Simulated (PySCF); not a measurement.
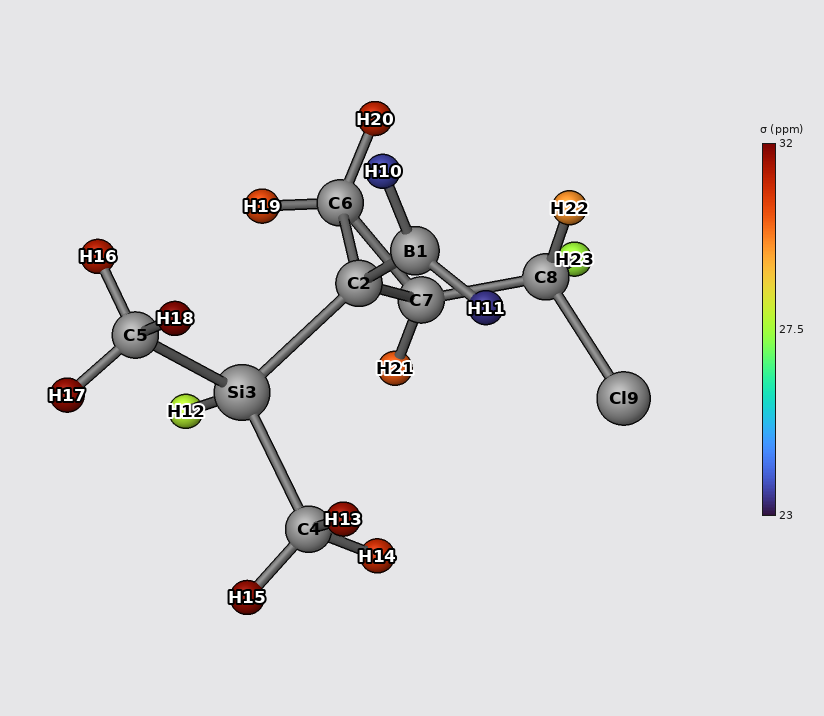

Atoms are coloured by their isotropic NMR shieldings (H only, the others grey). Computed geometry: GFN2-xTB optimisation. No frequency run is at hand to confirm it as a minimum. Properties computed with GIAO PBE0/pcSseg-1 NMR shielding, non-relativistic, gas phase (PySCF 2.14.0).

Q: Which H atom is the most shielded (lowest chemical shift)?

A: H18 (31.85 ppm).

Q: Which H atom is the least shielded (highest chemical shift)?

A: H11 (23.46 ppm).

Q: How wide is the range of H shifts?

A: 8.39 ppm.

List the isotropic NMR shieldings of the H atoms.

```csv
atom,σ (ppm)
H10,23.65
H11,23.46
H12,27.82
H13,31.52
H14,30.89
H15,31.67
H16,31.24
H17,31.68
H18,31.85
H19,30.44
H20,31.06
H21,30.17
H22,29.50
H23,27.49
```

The geometry is semi-empirical. Around B, Si such bond lengths and angles can be off by a tenth of an ångström or more and by several degrees, and values that hang on the shape move with them.

Cost: the PBE0/pcSseg-1 NMR shielding run behind this (23 atoms in its input) took 96 s (wall time) on one thread of Arm Neoverse N1, with a peak memory of 1.1 GiB. The host was shared, so the time is rough.
